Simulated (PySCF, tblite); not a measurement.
# C₆H₇I, a cluster of ions as drawn: infrared bands, interaction energy, NMR shifts, core binding energies and electronic excitations, part 3 of 4

tblite 0.8.0 and PySCF 2.14.0. Atoms count from 0, parts from 1. The steps go on from the part before.

### Step 7. Counterpoise and decomposition: B3LYP-D3(BJ)/def2-SVPD

The job: settings as JSON, then the geometry in Å.

```
{"job": {"kind": "inter", "xc": "B3LYP", "basis": "def2-SVPD", "disp": "d3bj"}, "charge": 0, "multiplicity": 1, "parts": [{"atoms": "0-12", "charge": 1, "multiplicity": 1}, {"atoms": "13-13", "charge": -1, "multiplicity": 1}]}
C      2.346411     0.115753    -0.240134
C      0.887274     0.333987    -0.082414
C     -0.009591    -0.639117     0.108943
C     -1.387048    -0.369491     0.289302
C     -2.385091     0.722243     0.359424
C     -2.627882    -0.715257     0.569189
H      2.598350    -0.941121    -0.195305
H      2.685791     0.522983    -1.193100
H      2.886503     0.642704     0.547043
H      0.555952     1.364351    -0.112761
H      0.292242    -1.677851     0.154008
H     -2.739091     1.264108    -0.504465
H     -3.354803    -1.441830     0.834127
I     -2.353194     2.105136     2.055930
```

Level: B3LYP-D3(BJ)/def2-SVPD interaction energy, counterpoise and uncorrected, gas phase.

What it wrote:

```text
part 1, own basis, geometry of the cluster
coarse grid: 10856 points
cycle   1  E = -232.1921649711  dE =  1.055e+00  |g| = 3.189e-01  |ddm| = 6.785e+00
cycle   2  E = -232.1074327636  dE =  8.473e-02  |g| = 6.023e-01  |ddm| = 1.759e+00
cycle   3  E = -232.2196507416  dE = -1.122e-01  |g| = 1.418e-01  |ddm| = 1.086e+00
cycle   4  E = -232.2245629926  dE = -4.912e-03  |g| = 5.569e-02  |ddm| = 2.819e-01
cycle   5  E = -232.2252103369  dE = -6.473e-04  |g| = 2.618e-02  |ddm| = 1.233e-01
cycle   6  E = -232.2253868835  dE = -1.765e-04  |g| = 4.789e-03  |ddm| = 4.631e-02
cycle   7  E = -232.2253923836  dE = -5.500e-06  |g| = 1.844e-03  |ddm| = 1.063e-02
final grid: 104856 points
cycle   8  E = -232.2752017340  dE = -3.283e-05  |g| = 4.784e-03  |ddm| = 1.173e-01
cycle   9  E = -232.2751972339  dE =  4.500e-06  |g| = 6.348e-03  |ddm| = 2.202e-02
cycle  10  E = -232.2752078379  dE = -1.060e-05  |g| = 1.199e-03  |ddm| = 1.250e-02
cycle  11  E = -232.2752081916  dE = -3.537e-07  |g| = 3.393e-04  |ddm| = 2.264e-03
cycle  12  E = -232.2752082180  dE = -2.640e-08  |g| = 1.259e-04  |ddm| = 6.886e-04
cycle  13  E = -232.2752082219  dE = -3.942e-09  |g| = 3.900e-05  |ddm| = 2.530e-04
cycle  14  E = -232.2752082223  dE = -4.144e-10  |g| = 1.107e-05  |ddm| = 9.087e-05
converged SCF energy = -232.2752082223

part 2, own basis, geometry of the cluster
coarse grid: 8032 points
cycle   1  E = -296.3588103651  dE = -2.984e+01  |g| = 2.944e+00  |ddm| = 8.471e+00
cycle   2  E = -294.7576284468  dE =  1.601e+00  |g| = 2.824e+00  |ddm| = 8.164e+00
cycle   3  E = -297.6901732967  dE = -2.933e+00  |g| = 7.016e-01  |ddm| = 5.501e+00
cycle   4  E = -297.8865495954  dE = -1.964e-01  |g| = 1.613e-01  |ddm| = 1.833e+00
cycle   5  E = -297.8942075730  dE = -7.658e-03  |g| = 3.085e-02  |ddm| = 2.394e-01
cycle   6  E = -297.8945900826  dE = -3.825e-04  |g| = 8.868e-04  |ddm| = 5.929e-02
cycle   7  E = -297.8945901757  dE = -9.305e-08  |g| = 1.517e-04  |ddm| = 6.682e-04
final grid: 14048 points
cycle   8  E = -297.8945889092  dE =  1.140e-09  |g| = 1.902e-04  |ddm| = 6.261e-04
cycle   9  E = -297.8945889070  dE =  2.211e-09  |g| = 2.125e-04  |ddm| = 6.971e-04
cycle  10  E = -297.8945889210  dE = -1.398e-08  |g| = 2.241e-06  |ddm| = 3.576e-04
cycle  11  E = -297.8945889210  dE = -3.183e-12  |g| = 1.482e-07  |ddm| = 4.925e-06
converged SCF energy = -297.8945889210

part 1, own basis, relaxed alone
coarse grid: 10856 points
cycle   1  E = -232.2593920865  dE =  1.107e+00  |g| = 2.881e-01  |ddm| = 8.049e+00
cycle   2  E = -232.2479536094  dE =  1.144e-02  |g| = 3.496e-01  |ddm| = 1.584e+00
cycle   3  E = -232.2821209985  dE = -3.417e-02  |g| = 7.577e-02  |ddm| = 7.126e-01
cycle   4  E = -232.2833663284  dE = -1.245e-03  |g| = 3.828e-02  |ddm| = 1.809e-01
cycle   5  E = -232.2837354399  dE = -3.691e-04  |g| = 8.952e-03  |ddm| = 7.125e-02
cycle   6  E = -232.2837546651  dE = -1.923e-05  |g| = 2.662e-03  |ddm| = 2.031e-02
cycle   7  E = -232.2837565166  dE = -1.852e-06  |g| = 5.288e-04  |ddm| = 5.945e-03
final grid: 104856 points
cycle   8  E = -232.3320157003  dE = -3.294e-05  |g| = 4.298e-03  |ddm| = 1.207e-01
cycle   9  E = -232.3320155694  dE =  1.309e-07  |g| = 4.433e-03  |ddm| = 1.801e-02
cycle  10  E = -232.3320207144  dE = -5.145e-06  |g| = 7.299e-04  |ddm| = 8.939e-03
cycle  11  E = -232.3320208627  dE = -1.484e-07  |g| = 1.642e-04  |ddm| = 1.713e-03
cycle  12  E = -232.3320208684  dE = -5.683e-09  |g| = 7.721e-05  |ddm| = 3.608e-04
cycle  13  E = -232.3320208698  dE = -1.426e-09  |g| = 1.919e-05  |ddm| = 1.514e-04
cycle  14  E = -232.3320208699  dE = -8.498e-11  |g| = 6.168e-06  |ddm| = 4.906e-05
converged SCF energy = -232.3320208699

part 2, own basis, relaxed alone: E = -297.8945889210 (as before)

cluster
final grid: 118896 points
cycle   1  E = -530.2734563973  dE = -1.281e-01  |g| = 5.460e-01  |ddm| = 3.610e+00
cycle   2  E = -530.1260432411  dE =  1.474e-01  |g| = 8.659e-01  |ddm| = 2.507e+00
cycle   3  E = -530.3911646186  dE = -2.651e-01  |g| = 1.014e-01  |ddm| = 1.558e+00
cycle   4  E = -530.3929775874  dE = -1.813e-03  |g| = 7.773e-02  |ddm| = 3.439e-01
cycle   5  E = -530.3945214813  dE = -1.544e-03  |g| = 2.507e-02  |ddm| = 1.622e-01
cycle   6  E = -530.3946940527  dE = -1.726e-04  |g| = 6.187e-03  |ddm| = 5.677e-02
cycle   7  E = -530.3947032263  dE = -9.174e-06  |g| = 2.155e-03  |ddm| = 1.364e-02
cycle   8  E = -530.3947043424  dE = -1.116e-06  |g| = 6.993e-04  |ddm| = 4.588e-03
cycle   9  E = -530.3947044662  dE = -1.239e-07  |g| = 2.658e-04  |ddm| = 1.843e-03
cycle  10  E = -530.3947044847  dE = -1.842e-08  |g| = 7.811e-05  |ddm| = 6.762e-04
cycle  11  E = -530.3947044862  dE = -1.560e-09  |g| = 1.685e-05  |ddm| = 1.887e-04
cycle  12  E = -530.3947044863  dE = -5.411e-11  |g| = 7.857e-06  |ddm| = 4.869e-05
converged SCF energy = -530.3947044863

part 1 in the basis of the cluster
final grid: 118896 points
cycle   1  E = -232.2760050420  dE = -7.984e-04  |g| = 1.435e-03  |ddm| = 1.784e+00
cycle   2  E = -232.2760058785  dE = -8.365e-07  |g| = 5.962e-04  |ddm| = 5.896e-02
cycle   3  E = -232.2760058011  dE =  7.741e-08  |g| = 7.787e-04  |ddm| = 2.960e-03
cycle   4  E = -232.2760059805  dE = -1.794e-07  |g| = 1.784e-04  |ddm| = 1.494e-03
cycle   5  E = -232.2760059885  dE = -7.960e-09  |g| = 4.637e-05  |ddm| = 3.270e-04
cycle   6  E = -232.2760059890  dE = -5.505e-10  |g| = 1.142e-05  |ddm| = 1.036e-04
converged SCF energy = -232.2760059890

part 2 in the basis of the cluster
final grid: 118896 points
cycle   1  E = -297.8938060488  dE = -3.038e-04  |g| = 5.255e-03  |ddm| = 7.186e-01
cycle   2  E = -297.8938059639  dE =  8.493e-08  |g| = 6.200e-03  |ddm| = 4.131e-02
cycle   3  E = -297.8938191544  dE = -1.319e-05  |g| = 3.104e-04  |ddm| = 1.223e-02
cycle   4  E = -297.8938191976  dE = -4.323e-08  |g| = 5.283e-05  |ddm| = 1.677e-03
cycle   5  E = -297.8938191988  dE = -1.188e-09  |g| = 2.048e-05  |ddm| = 4.876e-04
cycle   6  E = -297.8938191989  dE = -1.772e-10  |g| = 7.025e-07  |ddm| = 5.035e-05
converged SCF energy = -297.8938191989

Interaction energy (kcal/mol)
  counterpoise     -145.467
  uncorrected      -146.168
  dispersion part    -4.353
  deformation        35.566
  binding          -109.902

Decomposition of the uncorrected value (kcal/mol)
  electrostatic    -170.066
  Pauli             184.703
  orbital          -156.452
  dispersion         -4.353

Charge of each part in the cluster: 0.423 -0.423
```

Wall time 98 s (1 thread of Arm Neoverse N1, shared host); peak memory 0.72 GiB.

In short: -145.5 kcal/mol with counterpoise, basis-set superposition error 0.70.

At this geometry C4 and I13 of different parts are bonded (2.19 Å), so this energy is mostly that of cutting a chemical bond between strained fragments, not an intermolecular interaction.

### Step 8. Ultraviolet spectrum: WP04/3-21G in water

Same as in step 7 but for these lines:

```diff
@@ -1,2 +1,2 @@
-{"job": {"kind": "inter", "xc": "B3LYP", "basis": "def2-SVPD", "disp": "d3bj"}, "charge": 0, "multiplicity": 1, "parts": [{"atoms": "0-12", "charge": 1, "multiplicity": 1}, {"atoms": "13-13", "charge": -1, "multiplicity": 1}]}
+{"job": {"kind": "uv", "xc": "WP04", "basis": "3-21G", "nstates": 10, "ntriplets": 2, "tda": false, "solvent": "water"}, "charge": 0, "multiplicity": 1, "parts": [{"atoms": "0-12", "charge": 1, "multiplicity": 1}, {"atoms": "13-13", "charge": -1, "multiplicity": 1}]}
 C      2.346411     0.115753    -0.240134
```

Level: TDDFT WP04/3-21G, vertical, IEF-PCM water (non-equilibrium linear response), core orbitals frozen in the response.

What it wrote:

```text
coarse grid: 56416 points
cycle   1  E = -7150.7713073445  dE = -1.674e+01  |g| = 4.436e-01  |ddm| = 4.169e+00
cycle   2  E = -7150.7876596155  dE = -1.635e-02  |g| = 3.725e-01  |ddm| = 1.212e+00
cycle   3  E = -7150.8255593649  dE = -3.790e-02  |g| = 6.085e-02  |ddm| = 5.151e-01
cycle   4  E = -7150.8264467359  dE = -8.874e-04  |g| = 2.556e-02  |ddm| = 1.167e-01
cycle   5  E = -7150.8266114526  dE = -1.647e-04  |g| = 9.412e-03  |ddm| = 4.260e-02
cycle   6  E = -7150.8266360647  dE = -2.461e-05  |g| = 1.717e-03  |ddm| = 1.280e-02
cycle   7  E = -7150.8266368477  dE = -7.830e-07  |g| = 5.296e-04  |ddm| = 3.168e-03
final grid: 118896 points
cycle   8  E = -7150.8267029616  dE =  9.396e-08  |g| = 8.929e-04  |ddm| = 2.855e-03
cycle   9  E = -7150.8267024861  dE =  4.755e-07  |g| = 1.601e-03  |ddm| = 2.909e-03
cycle  10  E = -7150.8267031777  dE = -6.916e-07  |g| = 1.162e-04  |ddm| = 1.841e-03
cycle  11  E = -7150.8267031814  dE = -3.687e-09  |g| = 1.642e-05  |ddm| = 1.619e-04
cycle  12  E = -7150.8267031815  dE = -1.046e-10  |g| = 3.507e-06  |ddm| = 3.081e-05
converged SCF energy = -7150.8267031815

Static polarisability (au): isotropic 105.711, principal 55.446 119.690 141.997

Singlet excitations
state   eV       nm        f      main configurations
  1   4.2578    291.2   0.00820   H-1->L 0.80, H->L 0.19
  2   4.4124    281.0   0.00576   H-2->L 0.85, H->L 0.08
  3   4.8922    253.4   0.48081   H->L 0.62, H-2->L 0.12, H->L+1 0.11
  4   5.1089    242.7   0.00504   H-1->L+1 0.57, H->L+1 0.38
  5   5.2738    235.1   0.02180   H-2->L+1 0.64, H-1->L+1 0.21, H->L+1 0.12
  6   5.4828    226.1   0.14576   H->L+1 0.34, H-2->L+1 0.33, H-1->L+1 0.20
  7   6.4106    193.4   0.24514   H-3->L 0.77
  8   6.5882    188.2   0.01320   H-4->L 0.96
  9   7.1800    172.7   0.01695   H-5->L 0.77, H-3->L+1 0.12
 10   7.3164    169.5   0.23952   H-3->L+1 0.71, H-5->L 0.13

Triplet excitations (Tamm-Dancoff, eV): 2.9916 4.1343

== part 1 alone, relaxed ==
coarse grid: 10856 points
cycle   1  E = -237.0504986154  dE =  9.590e-01  |g| = 3.436e-01  |ddm| = 3.816e+00
cycle   2  E = -237.0385382979  dE =  1.196e-02  |g| = 3.910e-01  |ddm| = 8.588e-01
cycle   3  E = -237.0797308913  dE = -4.119e-02  |g| = 6.405e-02  |ddm| = 4.894e-01
cycle   4  E = -237.0807263317  dE = -9.954e-04  |g| = 2.994e-02  |ddm| = 1.118e-01
cycle   5  E = -237.0809520568  dE = -2.257e-04  |g| = 8.018e-03  |ddm| = 3.327e-02
cycle   6  E = -237.0809683342  dE = -1.628e-05  |g| = 1.500e-03  |ddm| = 1.134e-02
cycle   7  E = -237.0809689023  dE = -5.681e-07  |g| = 3.002e-04  |ddm| = 2.034e-03
final grid: 104856 points
cycle   8  E = -237.0989114732  dE = -2.114e-05  |g| = 5.099e-03  |ddm| = 2.807e-02
cycle   9  E = -237.0989128890  dE = -1.416e-06  |g| = 4.660e-03  |ddm| = 1.186e-02
cycle  10  E = -237.0989184845  dE = -5.596e-06  |g| = 6.580e-04  |ddm| = 5.281e-03
cycle  11  E = -237.0989186067  dE = -1.222e-07  |g| = 1.693e-04  |ddm| = 1.046e-03
cycle  12  E = -237.0989186139  dE = -7.203e-09  |g| = 5.346e-05  |ddm| = 2.021e-04
cycle  13  E = -237.0989186146  dE = -7.097e-10  |g| = 1.022e-05  |ddm| = 6.865e-05
converged SCF energy = -237.0989186146

Static polarisability (au): isotropic 74.885, principal 27.164 63.839 133.653

Singlet excitations
state   eV       nm        f      main configurations
  1   5.3055    233.7   0.64631   H->L 0.89, H->L+1 0.09
  2   5.5132    224.9   0.14135   H->L+1 0.89, H->L 0.09
  3   6.1054    203.1   0.00070   H-1->L 0.96
  4   6.6436    186.6   0.00061   H-2->L 0.90
  5   6.9476    178.5   0.00323   H-3->L 0.92
  6   7.2023    172.1   0.00065   H-1->L+1 0.78, H-2->L+1 0.20
  7   7.8229    158.5   0.00000   H-3->L+1 0.68, H-2->L+1 0.17, H-6->L+1 0.10
  8   7.9043    156.9   0.00007   H-2->L+1 0.60, H-1->L+1 0.17, H-3->L+1 0.17
  9   8.0300    154.4   0.00326   H-4->L 0.97
 10   8.1397    152.3   0.00048   H-6->L 0.96

Triplet excitations (Tamm-Dancoff, eV): 3.2977 4.5973
```

It took 34 s on 1 thread of Arm Neoverse N1, shared host; peak memory 0.72 GiB.

Frontier orbitals and where they lie:

| orbital | eV | atoms |
| --- | --- | --- |
| HOMO−3 | -9.71 | C2 32 %, I13 20 %, C3 14 % |
| HOMO−2 | -8.07 | I13 90 % |
| HOMO−1 | -7.94 | I13 82 %, C5 7 %, C3 4 % |
| HOMO | -7.75 | I13 31 %, C5 24 %, C1 18 % |
| LUMO | -3.18 | C1 36 %, C5 26 %, C3 19 % |
| LUMO+1 | -2.24 | C4 45 %, I13 40 %, C5 12 % |
| LUMO+2 | 0.29 | C2 35 %, C3 31 %, C1 14 % |

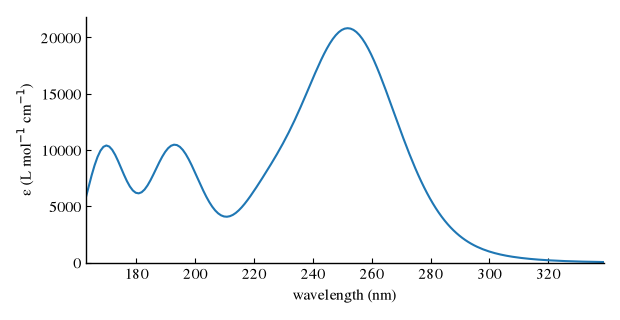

Absorption spectrum: each of the 10 states is a Gaussian band of 0.4 eV half-width at 1/e. Beyond the last state computed it falls off for lack of states.

Further results of this job:

| property | computed |
| --- | --- |
| dipole moment (D) | 4.09 |
| polarisability (Å³) | 15.66 |
| HOMO–LUMO gap (eV) | 4.57 |
| −ε(HOMO) (eV) | 7.75 |

What binding changes (parts relaxed alone, same level, their own basis):

| part | S1 alone (eV) | f | α alone (Å³) |
| --- | --- | --- | --- |
| 1 | 5.31 | 0.646 | 11.10 |

### Step 9. Counterpoise and decomposition: minimum 2 of the search, PBE0-D3(BJ)/def2-SVPD

The job: settings as JSON, then the geometry in Å.

```
{"job": {"kind": "inter", "xc": "PBE0", "basis": "def2-SVPD", "disp": "d3bj"}, "charge": 0, "multiplicity": 1, "parts": [{"atoms": "0-12", "charge": 1, "multiplicity": 1}, {"atoms": "13-13", "charge": -1, "multiplicity": 1}]}
C      2.389084     0.028940    -0.304021
C      0.937720     0.340305    -0.293276
C      0.011997    -0.390715     0.335874
C     -1.364150    -0.051193     0.330777
C     -2.373926     0.729117    -0.002517
C     -2.698381    -0.425747     0.851452
H      2.595557    -0.921124     0.182439
H      2.759646    -0.004398    -1.328233
H      2.939081     0.815646     0.213702
H      0.633359     1.227306    -0.833797
H      0.289049    -1.279942     0.887611
H     -2.767657     1.595939    -0.471381
H     -3.257723    -1.282026     0.505727
I     -3.158679    -0.135033     2.973124
```

Method: PBE0-D3(BJ)/def2-SVPD interaction energy, counterpoise and uncorrected, gas phase.

What it wrote:

```text
part 1, own basis, geometry of the cluster
coarse grid: 10856 points
cycle   1  E = -231.9203811591  dE =  1.097e+00  |g| = 2.952e-01  |ddm| = 5.877e+00
cycle   2  E = -231.8764618611  dE =  4.392e-02  |g| = 4.801e-01  |ddm| = 1.612e+00
cycle   3  E = -231.9457290947  dE = -6.927e-02  |g| = 1.235e-01  |ddm| = 9.581e-01
cycle   4  E = -231.9493787440  dE = -3.650e-03  |g| = 4.814e-02  |ddm| = 2.520e-01
cycle   5  E = -231.9499169227  dE = -5.382e-04  |g| = 1.593e-02  |ddm| = 1.044e-01
cycle   6  E = -231.9499794974  dE = -6.257e-05  |g| = 3.576e-03  |ddm| = 3.084e-02
cycle   7  E = -231.9499826324  dE = -3.135e-06  |g| = 1.417e-03  |ddm| = 8.583e-03
final grid: 104856 points
cycle   8  E = -231.9868174011  dE = -2.774e-05  |g| = 5.976e-03  |ddm| = 1.147e-01
cycle   9  E = -231.9868162160  dE =  1.185e-06  |g| = 6.426e-03  |ddm| = 2.601e-02
cycle  10  E = -231.9868269518  dE = -1.074e-05  |g| = 1.644e-03  |ddm| = 1.340e-02
cycle  11  E = -231.9868276608  dE = -7.090e-07  |g| = 3.121e-04  |ddm| = 3.089e-03
cycle  12  E = -231.9868276826  dE = -2.181e-08  |g| = 1.200e-04  |ddm| = 7.091e-04
cycle  13  E = -231.9868276861  dE = -3.508e-09  |g| = 3.627e-05  |ddm| = 2.883e-04
cycle  14  E = -231.9868276865  dE = -3.528e-10  |g| = 1.124e-05  |ddm| = 9.282e-05
converged SCF energy = -231.9868276865

part 2, own basis, geometry of the cluster: E = -297.8077167047 (as before)

part 1, own basis, relaxed alone: E = -232.0446493064 (as before)

part 2, own basis, relaxed alone: E = -297.8077167047 (as before)

cluster
final grid: 118896 points
cycle   1  E = -529.9155991825  dE = -1.393e-01  |g| = 5.210e-01  |ddm| = 3.732e+00
cycle   2  E = -529.8259479067  dE =  8.965e-02  |g| = 7.519e-01  |ddm| = 2.492e+00
cycle   3  E = -530.0243416057  dE = -1.984e-01  |g| = 7.605e-02  |ddm| = 1.480e+00
cycle   4  E = -530.0254324973  dE = -1.091e-03  |g| = 5.927e-02  |ddm| = 2.959e-01
cycle   5  E = -530.0263548485  dE = -9.224e-04  |g| = 1.695e-02  |ddm| = 1.472e-01
cycle   6  E = -530.0264360026  dE = -8.115e-05  |g| = 4.727e-03  |ddm| = 3.446e-02
cycle   7  E = -530.0264417100  dE = -5.707e-06  |g| = 1.514e-03  |ddm| = 1.024e-02
cycle   8  E = -530.0264423710  dE = -6.610e-07  |g| = 3.543e-04  |ddm| = 4.555e-03
cycle   9  E = -530.0264424007  dE = -2.973e-08  |g| = 2.270e-04  |ddm| = 1.197e-03
cycle  10  E = -530.0264424138  dE = -1.308e-08  |g| = 6.763e-05  |ddm| = 5.298e-04
cycle  11  E = -530.0264424149  dE = -1.158e-09  |g| = 1.506e-05  |ddm| = 1.583e-04
cycle  12  E = -530.0264424150  dE = -5.468e-11  |g| = 4.803e-06  |ddm| = 4.244e-05
converged SCF energy = -530.0264424150

part 1 in the basis of the cluster
final grid: 118896 points
cycle   1  E = -231.9876473154  dE = -8.191e-04  |g| = 1.814e-03  |ddm| = 1.565e+00
cycle   2  E = -231.9876488080  dE = -1.493e-06  |g| = 5.956e-04  |ddm| = 6.534e-02
cycle   3  E = -231.9876487283  dE =  7.970e-08  |g| = 7.881e-04  |ddm| = 3.924e-03
cycle   4  E = -231.9876489116  dE = -1.833e-07  |g| = 1.598e-04  |ddm| = 1.670e-03
cycle   5  E = -231.9876489176  dE = -6.022e-09  |g| = 5.140e-05  |ddm| = 3.505e-04
cycle   6  E = -231.9876489183  dE = -6.692e-10  |g| = 1.203e-05  |ddm| = 1.039e-04
converged SCF energy = -231.9876489183

part 2 in the basis of the cluster
final grid: 118896 points
cycle   1  E = -297.8070666235  dE = -2.131e-04  |g| = 3.712e-03  |ddm| = 5.340e-01
cycle   2  E = -297.8070685579  dE = -1.934e-06  |g| = 3.590e-03  |ddm| = 2.604e-02
cycle   3  E = -297.8070727270  dE = -4.169e-06  |g| = 2.041e-04  |ddm| = 7.713e-03
cycle   4  E = -297.8070727344  dE = -7.334e-09  |g| = 4.605e-05  |ddm| = 1.257e-03
cycle   5  E = -297.8070727353  dE = -9.014e-10  |g| = 8.890e-06  |ddm| = 3.635e-04
converged SCF energy = -297.8070727353

Interaction energy (kcal/mol)
  counterpoise     -147.400
  uncorrected      -148.053
  dispersion part    -1.993
  deformation        36.277
  binding          -111.123

Decomposition of the uncorrected value (kcal/mol)
  electrostatic    -164.811
  Pauli             175.718
  orbital          -156.966
  dispersion         -1.993

Charge of each part in the cluster: 0.418 -0.418
```

Wall time 78 s (1 thread of Arm Neoverse N1, shared host); peak memory 0.7 GiB.

Counterpoise interaction energy: -147.4 kcal/mol.

At this geometry C5 and I13 of different parts are bonded (2.19 Å), so this energy is mostly that of cutting a chemical bond between strained fragments, not an intermolecular interaction.

(Continued in part 4 of 4.)
